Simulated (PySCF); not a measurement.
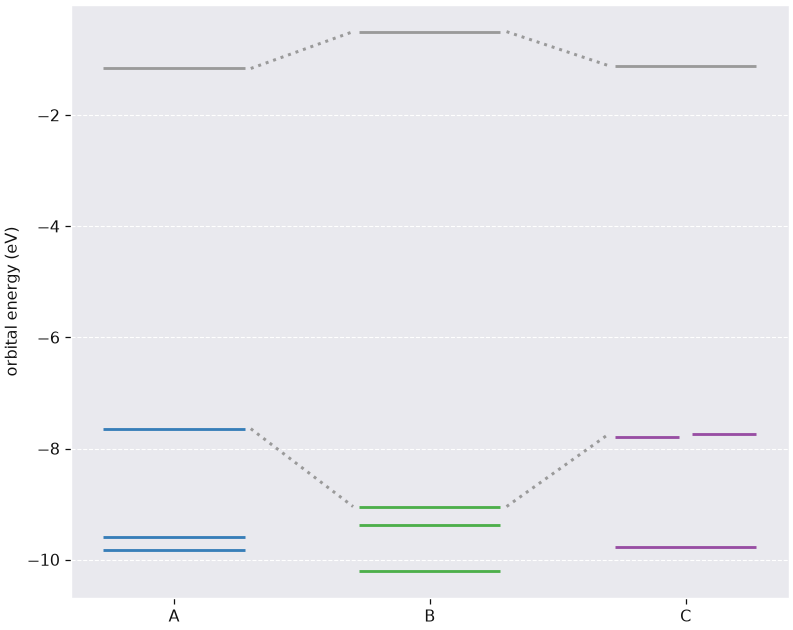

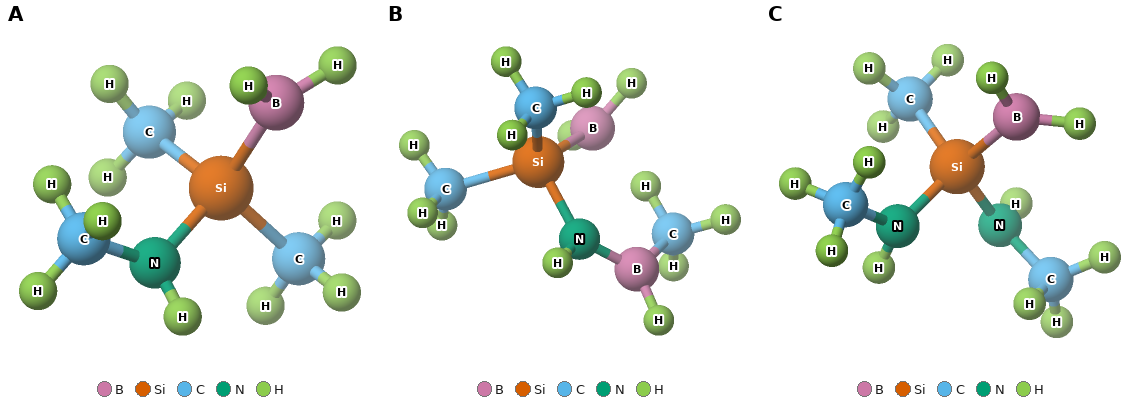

Related molecules: A is C₃H₁₂BNSi, SMILES B[Si](C)(C)NC; B is C₃H₁₃B₂NSi, SMILES B[Si](C)(C)NBC; C is C₃H₁₃BN₂Si, SMILES B[Si](C)(NC)NC. Frontier orbital energies, CAM-B3LYP/def2-SVPD with PySCF 2.14.0, at a GFN2-xTB geometry (no frequency check); drawn are at most three filled levels and, in grey, the LUMO with any level within 0.03 eV of it; dotted lines join the HOMOs and the LUMOs.

**What does the change do to the frontier levels?**

From A to B the HOMO falls by 1.40 eV and the LUMO rises by 0.66 eV, so the separation goes from 6.48 to 8.55 eV. From A to C the HOMO falls by 0.09 eV and the LUMO hardly moves, so the separation goes from 6.48 to 6.63 eV.

Caveats, for all or some of the runs: one conformer of a flexible molecule; the tight-binding geometry is rougher than a DFT one and adds to the error.

Time and hardware: 3 timed runs behind this (TDDFT CAM-B3LYP/def2-SVPD; inputs of 18 to 20 atoms) took 71 s to 1.9 min of wall time each, on one thread of Arm Neoverse N1. The hosts were shared with other jobs, which can slow a run.
